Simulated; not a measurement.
# The network of 68B₂O₃–32K₂O (mol %) glass

A 68B₂O₃–32K₂O (mol %) glass at 2.16 g/cm³. 83 atoms were held at 3000 K as a melt, then quenched to 300 K at 100 K/ps, with Guillot and Sator's pair potential (2007) with the boron terms of Wang and co-workers (2018). After that the atoms were relaxed with revPBE in the fixed cell.

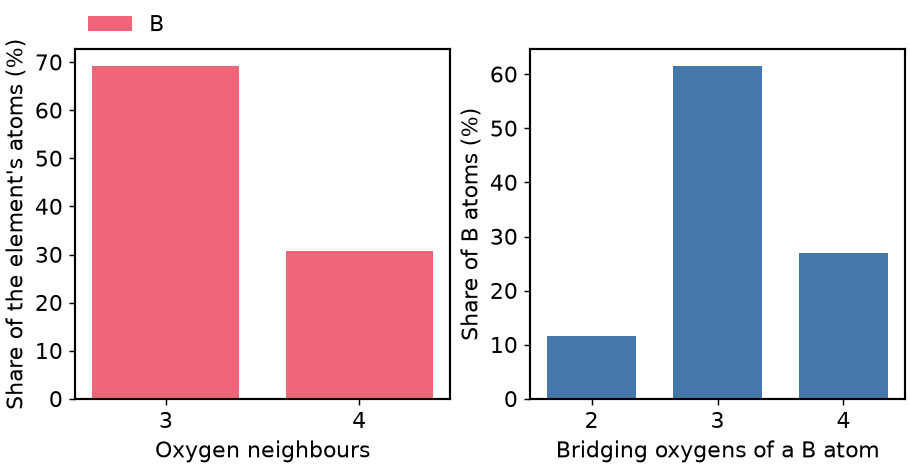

Of the 26 B atoms 18 have three oxygen neighbours and 8 have four. Bonds to K aren't counted here. An oxygen bridges where it is bound to two or more B atoms: 41 of the 45 oxygens do, 4 hang on one such atom. On average a B atom has 3.15 bridging oxygens. Neighbouring units (each a B atom with its oxygens) share one corner each, never an edge.

Values given without a source come from calculations.

Measured cost: 7.2 min on 4 threads of Arm Neoverse N1, shared host (relaxation of atoms, revPBE, K12B26O45, 83 atoms, k-mesh 1×1×1, cutoff 420 eV).
